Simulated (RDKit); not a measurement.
## Geometry relaxation of CH₈O₂Si₃

System: CH₈O₂Si₃, SMILES C[SiH]1[SiH](O)[SiH]1O.
Method: MMFF94 (RDKit 2026.09.1).

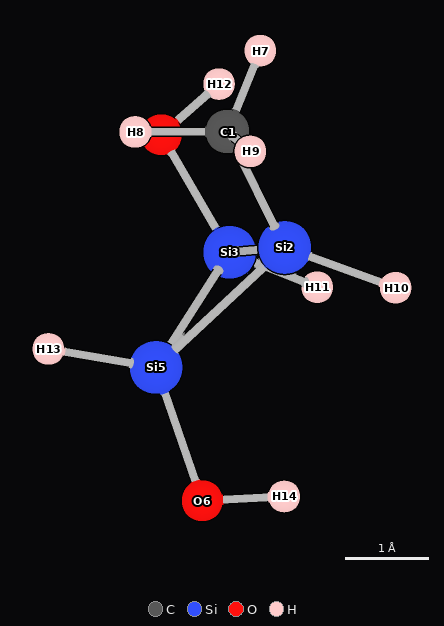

**Figure 1.** The starting structure (ball-and-stick view, seen at an oblique angle; atoms are numbered from 1 in the order of the input). Bond lengths as drawn: C–H 1.10 to 1.12 Å, C–Si 1.88 Å, H–O 1.00 Å, H–Si 1.45 to 1.46 Å, O–Si 1.71 Å and Si–Si 2.21 to 2.24 Å.

### Input (run.py)
```python
import json
import numpy as np
from rdkit import Chem
from rdkit.Chem import AllChem

molecule = Chem.AddHs(Chem.MolFromSmiles('C[SiH]1[SiH](O)[SiH]1O'))
params = AllChem.ETKDGv3()
params.randomSeed = 1632
AllChem.EmbedMolecule(molecule, params)
symbols = [a.GetSymbol() for a in molecule.GetAtoms()]
start = molecule.GetConformer().GetPositions().copy()

props = AllChem.MMFFGetMoleculeProperties(molecule, mmffVariant="MMFF94")
ff = AllChem.MMFFGetMoleculeForceField(molecule, props)
e0 = ff.CalcEnergy()
print(f"start   E = {e0:.5f} kcal/mol")
path, flag, n = [], 1, 0
while flag and n < 2000:
    flag = ff.Minimize(maxIts=20, forceTol=1e-05)
    n += 20
    path.append((n, ff.CalcEnergy(), molecule.GetConformer().GetPositions().tolist()))
    print(f"{n:5d}   E = {path[-1][1]:.5f} kcal/mol")
print("converged" if flag == 0 else "iteration limit reached")
final = molecule.GetConformer().GetPositions()
for a, p in zip(symbols, final):
    print(f"{a:<2} {p[0]:11.5f} {p[1]:11.5f} {p[2]:11.5f}")
print(f"energy gained {e0 - path[-1][1]:.4f} kcal/mol")
json.dump(dict(symbols=symbols, start=start.tolist(), start_energy=e0, energy=path[-1][1], final=final.tolist(), path=path, success=flag == 0), open("results.json", "w"))
```

Hardware: 1 thread of Arm Neoverse V2, 128 GiB of memory available, shared host.

Launch command:
```bash
python run.py
```

### What the program printed
```
start   E = 68.51187 kcal/mol
   20   E = 59.64200 kcal/mol
   40   E = 59.35316 kcal/mol
   60   E = 59.25359 kcal/mol
   80   E = 59.19665 kcal/mol
  100   E = 59.15700 kcal/mol
  120   E = 59.11783 kcal/mol
  140   E = 59.09566 kcal/mol
  160   E = 59.08038 kcal/mol
  180   E = 59.07136 kcal/mol
  200   E = 59.06745 kcal/mol
  220   E = 59.06617 kcal/mol
  240   E = 59.06536 kcal/mol
  260   E = 59.06503 kcal/mol
  280   E = 59.06489 kcal/mol
  300   E = 59.06487 kcal/mol
  320   E = 59.06487 kcal/mol
  340   E = 59.06487 kcal/mol
  360   E = 59.06486 kcal/mol
  380   E = 59.06486 kcal/mol
  400   E = 59.06486 kcal/mol
  420   E = 59.06486 kcal/mol
  440   E = 59.06486 kcal/mol
converged
C      2.17548     0.06250    -0.30167
Si     0.49687    -0.47522    -0.73815
Si    -1.16337     0.95498    -0.25309
O     -0.68604     2.39446     0.39291
Si    -0.85730    -0.87494     1.02765
O     -1.92228    -2.11582     0.80073
H      2.64947     0.60456    -1.12667
H      2.19736     0.72651     0.56894
H      2.82228    -0.78977    -0.06838
H      0.31123    -1.40590    -1.88867
H     -2.34322     1.02556    -1.15196
H     -1.35369     3.09765     0.45630
H     -0.26604    -0.75919     2.38518
H     -2.06075    -2.44536    -0.10313
energy gained 9.4470 kcal/mol
```

### Trajectory as extended XYZ (Å, eV, eV/Å), 14 of the 22 frames kept, from step=20 to step=440
```
14
Properties=species:S:1:pos:R:3 step=20 energy=2.58632
C     2.0864    0.1501   -0.2677
Si    0.4418   -0.4848   -0.6678
Si   -1.2751    0.9012   -0.0829
O    -0.7319    2.3504    0.4782
Si   -0.8915   -0.9548    1.1012
O    -1.8661   -2.2500    0.8317
H     2.3698    0.9984   -0.9085
H     2.1664    0.4954    0.7744
H     2.8548   -0.6238   -0.4079
H     0.2271   -1.2858   -1.9128
H    -2.2828    1.0009   -1.1711
H    -0.7520    3.1066   -0.1373
H    -0.2534   -0.9076    2.4522
H    -2.0936   -2.4961   -0.0816
14
Properties=species:S:1:pos:R:3 step=60 energy=2.56948
C     2.1191    0.1309   -0.2805
Si    0.4701   -0.5132   -0.6682
Si   -1.2298    0.8982   -0.1182
O    -0.6882    2.3363    0.4810
Si   -0.8741   -0.9590    1.0813
O    -1.9112   -2.2181    0.8275
H     2.4459    0.8720   -1.0213
H     2.1705    0.6208    0.7003
H     2.8735   -0.6648   -0.2764
H     0.2650   -1.3073   -1.9139
H    -2.2703    1.0083   -1.1724
H    -0.9636    3.1444    0.0107
H    -0.2645   -0.8946    2.4363
H    -2.1424   -2.4539   -0.0861
14
Properties=species:S:1:pos:R:3 step=80 energy=2.56701
C     2.1326    0.1156   -0.2824
Si    0.4760   -0.5055   -0.6803
Si   -1.2112    0.9070   -0.1453
O    -0.6927    2.3450    0.4726
Si   -0.8680   -0.9499    1.0697
O    -1.9236   -2.1953    0.8252
H     2.4931    0.8225   -1.0399
H     2.1753    0.6393    0.6801
H     2.8691   -0.6945   -0.2329
H     0.2764   -1.3167   -1.9153
H    -2.2950    1.0081   -1.1545
H    -1.0452    3.1589    0.0693
H    -0.2556   -0.8791    2.4213
H    -2.1313   -2.4554   -0.0876
14
Properties=species:S:1:pos:R:3 step=120 energy=2.56359
C     2.1539    0.0901   -0.2888
Si    0.4846   -0.4895   -0.7041
Si   -1.1906    0.9274   -0.1836
O    -0.6906    2.3649    0.4501
Si   -0.8635   -0.9202    1.0530
O    -1.9213   -2.1646    0.8132
H     2.5696    0.7253   -1.0797
H     2.1811    0.6768    0.6364
H     2.8480   -0.7472   -0.1562
H     0.2873   -1.3533   -1.9025
H    -2.3194    1.0212   -1.1438
H    -1.1931    3.1623    0.2026
H    -0.2487   -0.8410    2.4016
H    -2.0973   -2.4523   -0.0983
14
Properties=species:S:1:pos:R:3 step=140 energy=2.56263
C     2.1549    0.0804   -0.2918
Si    0.4821   -0.4835   -0.7145
Si   -1.1871    0.9366   -0.1975
O    -0.6841    2.3745    0.4333
Si   -0.8636   -0.9050    1.0502
O    -1.9129   -2.1560    0.8088
H     2.5879    0.6878   -1.0935
H     2.1860    0.6891    0.6176
H     2.8353   -0.7618   -0.1318
H     0.2974   -1.3727   -1.8962
H    -2.3197    1.0296   -1.1514
H    -1.2457    3.1529    0.2693
H    -0.2497   -0.8239    2.4009
H    -2.0808   -2.4481   -0.1035
14
Properties=species:S:1:pos:R:3 step=180 energy=2.56158
C     2.1674    0.0685   -0.2975
Si    0.4905   -0.4771   -0.7284
Si   -1.1731    0.9490   -0.2292
O    -0.6872    2.3872    0.4129
Si   -0.8602   -0.8851    1.0376
O    -1.9178   -2.1305    0.8034
H     2.6261    0.6362   -1.1136
H     2.1930    0.7095    0.5903
H     2.8261   -0.7824   -0.0952
H     0.3038   -1.3944   -1.8893
H    -2.3319    1.0303   -1.1547
H    -1.3178    3.1271    0.3770
H    -0.2547   -0.7893    2.3900
H    -2.0642   -2.4491   -0.1033
14
Properties=species:S:1:pos:R:3 step=220 energy=2.56135
C     2.1722    0.0646   -0.2998
Si    0.4940   -0.4754   -0.7339
Si   -1.1678    0.9530   -0.2423
O    -0.6866    2.3923    0.4012
Si   -0.8585   -0.8794    1.0319
O    -1.9207   -2.1221    0.8015
H     2.6396    0.6173   -1.1216
H     2.1961    0.7193    0.5776
H     2.8233   -0.7878   -0.0790
H     0.3073   -1.4011   -1.8882
H    -2.3375    1.0280   -1.1542
H    -1.3406    3.1116    0.4229
H    -0.2600   -0.7727    2.3872
H    -2.0607   -2.4477   -0.1034
14
Properties=species:S:1:pos:R:3 step=240 energy=2.56132
C     2.1731    0.0642   -0.3000
Si    0.4949   -0.4757   -0.7354
Si   -1.1662    0.9533   -0.2455
O    -0.6852    2.3926    0.3982
Si   -0.8585   -0.8787    1.0304
O    -1.9216   -2.1209    0.8014
H     2.6424    0.6149   -1.1220
H     2.1957    0.7211    0.5760
H     2.8238   -0.7875   -0.0757
H     0.3078   -1.4014   -1.8898
H    -2.3415    1.0272   -1.1499
H    -1.3417    3.1083    0.4293
H    -0.2626   -0.7690    2.3863
H    -2.0604   -2.4484   -0.1032
14
Properties=species:S:1:pos:R:3 step=280 energy=2.56130
C     2.1749    0.0629   -0.3013
Si    0.4963   -0.4752   -0.7376
Si   -1.1641    0.9547   -0.2513
O    -0.6858    2.3941    0.3942
Si   -0.8577   -0.8757    1.0283
O    -1.9221   -2.1170    0.8008
H     2.6479    0.6067   -1.1256
H     2.1968    0.7254    0.5705
H     2.8224   -0.7893   -0.0699
H     0.3103   -1.4049   -1.8888
H    -2.3429    1.0261   -1.1515
H    -1.3509    3.1004    0.4499
H    -0.2651   -0.7618    2.3854
H    -2.0602   -2.4464   -0.1032
14
Properties=species:S:1:pos:R:3 step=320 energy=2.56129
C     2.1753    0.0626   -0.3015
Si    0.4967   -0.4752   -0.7380
Si   -1.1636    0.9549   -0.2526
O    -0.6859    2.3943    0.3933
Si   -0.8574   -0.8752    1.0278
O    -1.9223   -2.1162    0.8007
H     2.6490    0.6052   -1.1263
H     2.1972    0.7262    0.5694
H     2.8223   -0.7896   -0.0688
H     0.3110   -1.4057   -1.8887
H    -2.3432    1.0257   -1.1517
H    -1.3527    3.0985    0.4543
H    -0.2657   -0.7600    2.3852
H    -2.0605   -2.4457   -0.1032
14
Properties=species:S:1:pos:R:3 step=340 energy=2.56129
C     2.1753    0.0626   -0.3016
Si    0.4968   -0.4752   -0.7380
Si   -1.1635    0.9549   -0.2527
O    -0.6860    2.3944    0.3932
Si   -0.8574   -0.8751    1.0278
O    -1.9222   -2.1161    0.8008
H     2.6492    0.6049   -1.1265
H     2.1973    0.7263    0.5692
H     2.8223   -0.7897   -0.0687
H     0.3110   -1.4057   -1.8887
H    -2.3431    1.0257   -1.1520
H    -1.3532    3.0982    0.4550
H    -0.2658   -0.7597    2.3852
H    -2.0606   -2.4456   -0.1031
14
Properties=species:S:1:pos:R:3 step=380 energy=2.56129
C     2.1755    0.0625   -0.3016
Si    0.4968   -0.4752   -0.7381
Si   -1.1634    0.9550   -0.2530
O    -0.6860    2.3944    0.3930
Si   -0.8573   -0.8750    1.0277
O    -1.9223   -2.1159    0.8007
H     2.6494    0.6047   -1.1266
H     2.1973    0.7265    0.5690
H     2.8223   -0.7898   -0.0684
H     0.3112   -1.4058   -1.8887
H    -2.3432    1.0256   -1.1520
H    -1.3536    3.0978    0.4560
H    -0.2660   -0.7593    2.3852
H    -2.0607   -2.4454   -0.1031
14
Properties=species:S:1:pos:R:3 step=400 energy=2.56129
C     2.1755    0.0625   -0.3017
Si    0.4969   -0.4752   -0.7381
Si   -1.1634    0.9550   -0.2531
O    -0.6860    2.3945    0.3929
Si   -0.8573   -0.8750    1.0277
O    -1.9223   -2.1158    0.8007
H     2.6494    0.6046   -1.1266
H     2.1973    0.7265    0.5690
H     2.8223   -0.7898   -0.0684
H     0.3112   -1.4059   -1.8886
H    -2.3432    1.0256   -1.1519
H    -1.3536    3.0977    0.4562
H    -0.2660   -0.7592    2.3852
H    -2.0607   -2.4454   -0.1032
14
Properties=species:S:1:pos:R:3 step=440 energy=2.56129
C     2.1755    0.0625   -0.3017
Si    0.4969   -0.4752   -0.7381
Si   -1.1634    0.9550   -0.2531
O    -0.6860    2.3945    0.3929
Si   -0.8573   -0.8749    1.0276
O    -1.9223   -2.1158    0.8007
H     2.6495    0.6046   -1.1267
H     2.1974    0.7265    0.5689
H     2.8223   -0.7898   -0.0684
H     0.3112   -1.4059   -1.8887
H    -2.3432    1.0256   -1.1520
H    -1.3537    3.0976    0.4563
H    -0.2660   -0.7592    2.3852
H    -2.0608   -2.4454   -0.1031
```

### Key numbers

```tsv
quantity	value
outcome	converged
total energy	0.094126 hartree
peak memory	0.08 GiB
```

The RDKit run behind this (14 atoms in its input) took 0.2 s on one thread of Arm Neoverse V2. The machine was shared with other jobs.
